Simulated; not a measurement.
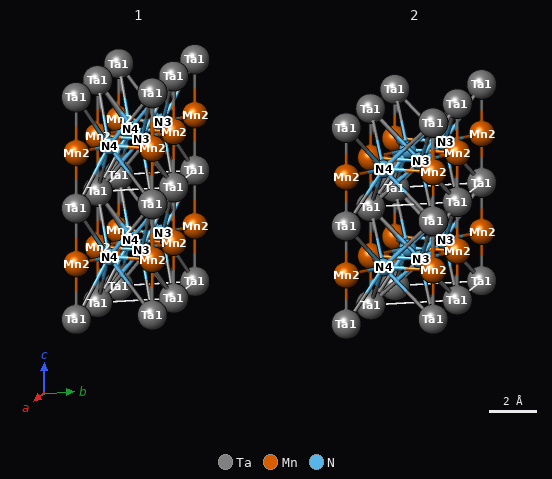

Two geometries of solid TaMnN2 (a generated structure, set up in P6/mmm) (coarse preliminary run), drawn at one scale. One is the start of a relaxation, the other its converged end. Style: ball-and-stick. Shown: the cell of the calculation, repeated 2 × 1 × 2 with one cell outlined, slightly off an axis.

Computed with DFT PBE, scalar-relativistic, plane waves, PAW. (plane-wave cutoff 420 eV; k-point mesh 6 × 6 × 4; occupations gaussian; smearing width 0.1 eV; collinear spin; cell and atoms relaxed; force threshold 0.04 eV/Å; at most 70 steps)

> Which of the two is the end point?

Structure 1 is the relaxed one. After 6 accepted moves (8 points after the start) the energy has fallen by 497 meV per atom. All forces vanish by symmetry, so only the cell relaxes. Pressure: −16.11 GPa at the start and 0.08 GPa at the end. At 2 points the geometry stayed and the basis and grid were re-selected for the new cell (energy shift of 4.2 meV per atom at most each time). The atoms keep their places relative to the cell (all moves are under 0.005 Å). Cell: a = b 3.865 → 3.384 Å (−12.4 %), c 4.344 → 4.914 Å (+13.1 %). Volume −13.3 %. Some distances before and after: Ta1–Ta1 3.865 → 3.384 Å, Ta1–Mn2 2.172 → 2.457 Å, Mn2–N3 2.231 → 1.954 Å, Ta1–N3 3.114 → 3.139 Å. The space group stays P6/mmm (No. 191). The program noted that the starting moments weren't kept. The run may lie on a higher electronic state than the lowest, so the end point isn't shown to be the ground-state structure.

Run time: the PBE cell relaxation behind this (4 atoms in its input) took 86 s of wall time on one thread of Intel Xeon at 2.7 GHz, with a peak memory of 0.4 GiB. Command: `dft run input.yaml --threads 1 --pin off --max-ram 2560MiB --backend cpu --events-out ev --progress --plain --runs-dir out`. The host was shared with other jobs. The program was a development build.
